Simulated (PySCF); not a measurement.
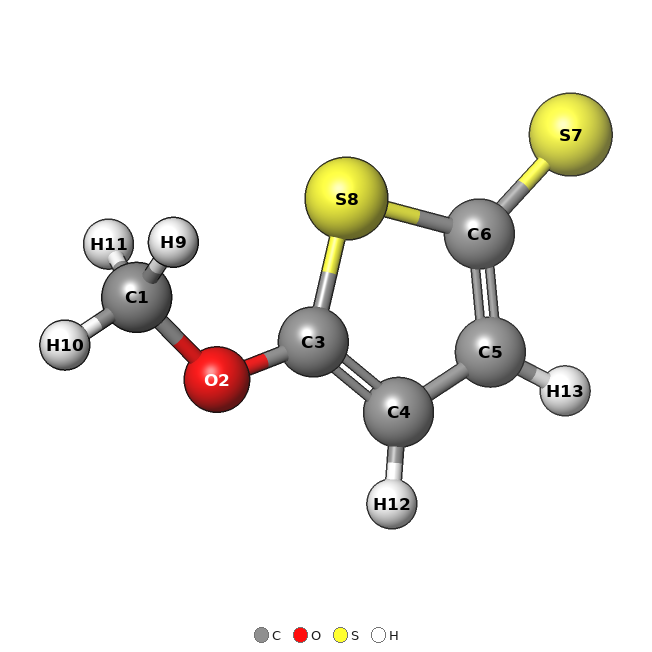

State: neutral, doublet. The computed structure is the end point of a GFN2-xTB optimisation. No frequency run is at hand to confirm it as a minimum. Properties computed with UKS B3LYP, pcH-1 on C H O S, non-relativistic (PySCF 2.14.0).

Give the isotropic hyperfine couplings (Fermi-contact term alone) of C1, O2, C3, C4, C5, C6, S7, S8, H9, H10, H11, H12, H13.

```json
{"atom": "C1", "isotope": "13C", "a_iso (MHz)": "−2.5"}
{"atom": "O2", "isotope": "17O", "a_iso (MHz)": "−9.3"}
{"atom": "C3", "isotope": "13C", "a_iso (MHz)": "20.1"}
{"atom": "C4", "isotope": "13C", "a_iso (MHz)": "−11.9"}
{"atom": "C5", "isotope": "13C", "a_iso (MHz)": "14.4"}
{"atom": "C6", "isotope": "13C", "a_iso (MHz)": "−13.9"}
{"atom": "S7", "isotope": "33S", "a_iso (MHz)": "11.8"}
{"atom": "S8", "isotope": "33S", "a_iso (MHz)": "−2.5"}
{"atom": "H9", "isotope": "1H", "a_iso (MHz)": "7.8"}
{"atom": "H10", "isotope": "1H", "a_iso (MHz)": "−0.5"}
{"atom": "H11", "isotope": "1H", "a_iso (MHz)": "7.8"}
{"atom": "H12", "isotope": "1H", "a_iso (MHz)": "−1.3"}
{"atom": "H13", "isotope": "1H", "a_iso (MHz)": "−15.4"}
```

The run warned: orbitally degenerate or nearly so: second-order g, spin-orbit hyperfine and D do not apply.

Time and hardware: the PySCF run behind this (13 atoms in its input) needed 70 s on one thread of Arm Neoverse V1, with a peak memory of 1 GiB. The host was shared with other jobs.
